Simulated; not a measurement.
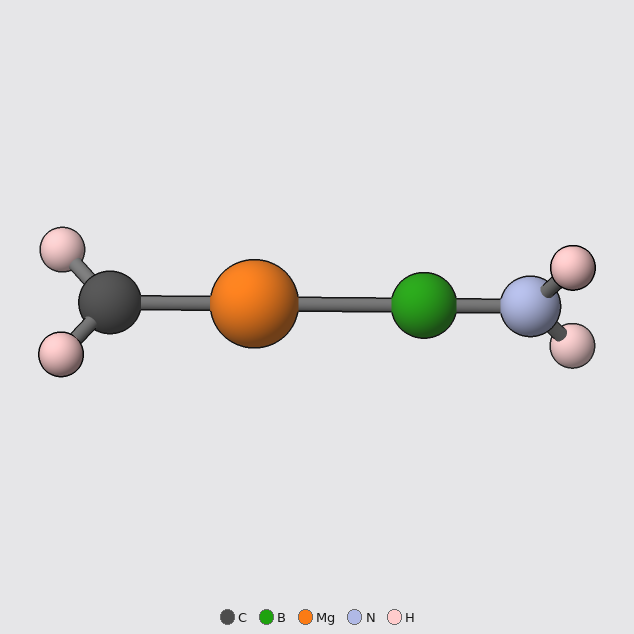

The picture shows the input geometry.

The calculation was set up as follows.

```yaml
crystal:
  periodic: [false, false, false]
  atoms:
    - {symbol: C, position_ang: [-2.776953, -0.364478, -0.130819]}
    - {symbol: B, position_ang: [1.284009, 0.169742, 0.061365]}
    - {symbol: Mg, position_ang: [-0.910102, -0.119220, -0.042569]}
    - {symbol: N, position_ang: [2.659855, 0.349821, 0.125756]}
    - {symbol: H, position_ang: [3.090802, 1.192865, 0.505179]}
    - {symbol: H, position_ang: [3.323530, -0.351296, -0.203440]}
    - {symbol: H, position_ang: [-3.411509, -0.095500, -0.936170]}
    - {symbol: H, position_ang: [-3.392489, -0.799282, 0.614609]}
basis:
  gaussian: {orbitals: def2-SVP}
hamiltonian: {xc: pbe, dispersion: d4}
relax: {f_tol: 0.03, max_steps: 250}
```

It was started with:

```sh
dft run in.yaml --threads 2 --pin off --events-out ev --progress --plain --max-ram 4352MiB
```

Output (its end):

```
mean field -8697.27511553 eV, -319.6189652710 hartree, gradient 2.2e-5 eV, S^2 0.000000; 3 other end points of the search recorded, 0 dependent functions left out
the calculation of the forces begins
reference -8697.27516044 eV, -319.6189669213 hartree; 17, 17 occupied and 63, 63 virtual orbitals, 895 factors
Total energy: -8697.37947663 eV, -319.6228004706 hartree
Atom 0 at    -2.840451    -0.372499    -0.133511 Å, force    -0.005356    -0.000848    -0.000221 eV/Å
Atom 1 at     1.323423     0.197213     0.075063 Å, force    -0.019568    -0.010416    -0.004073 eV/Å
Atom 2 at    -0.854902    -0.075645    -0.020464 Å, force     0.005389    -0.007885    -0.004593 eV/Å
Atom 3 at     2.685647     0.350200     0.125579 Å, force     0.006348     0.008744     0.002066 eV/Å
Atom 4 at     3.151998     1.182079     0.508611 Å, force     0.008422     0.004488    -0.001856 eV/Å
Atom 5 at     3.352757    -0.352908    -0.216592 Å, force    -0.000357    -0.000751     0.005207 eV/Å
Atom 6 at    -3.482932    -0.106805    -0.999489 Å, force     0.002056     0.007369     0.002465 eV/Å
Atom 7 at    -3.468397    -0.838983     0.654713 Å, force     0.003066    -0.000701     0.001006 eV/Å
Dipole moment:     1.205994     0.159253     0.057178 e Å
```

The run behind this (8 atoms in its input) took 11 s (wall time) on 2 threads of AMD EPYC 7B13. The host was shared with other jobs. The program was a development build.
